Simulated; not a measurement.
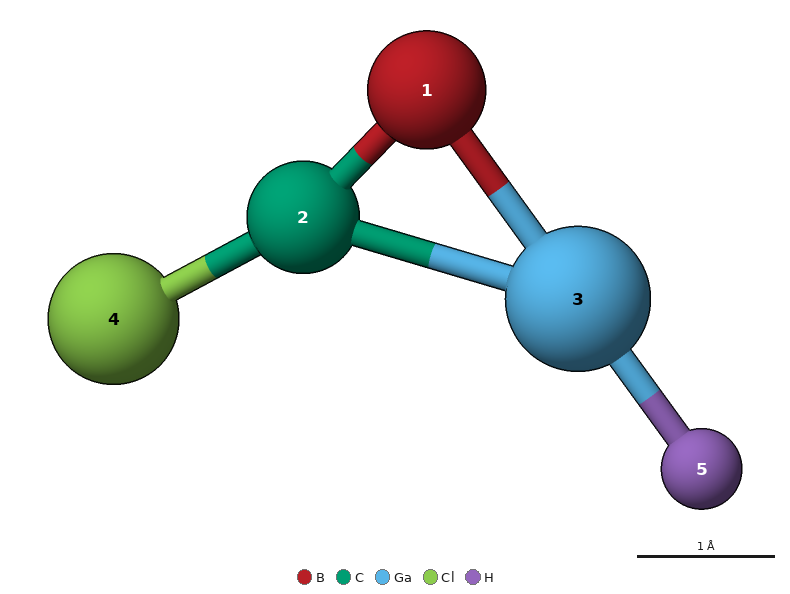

Orthographic view with a scale bar. Computed geometry: PBE0-D4/def2-TZVP optimisation. No frequency run is at hand to confirm it as a minimum.

Give an XYZ file in the frame of the picture: x to the right, y up, z towards the viewer, origin at the mean of the atomic positions.

```xyz
5
CHBClGa
B    0.02   1.39   0.33
C   -0.89   0.45  -0.11
Ga   1.12  -0.15   0.24
Cl  -2.28  -0.29  -0.63
H    2.03  -1.39   0.17
```

Time and hardware: the PBE-D4/def2-TZVPP run behind this (5 atoms in its input) took 1.9 s on 2 threads of Arm Neoverse V1. The host was shared, and the program was a development build.
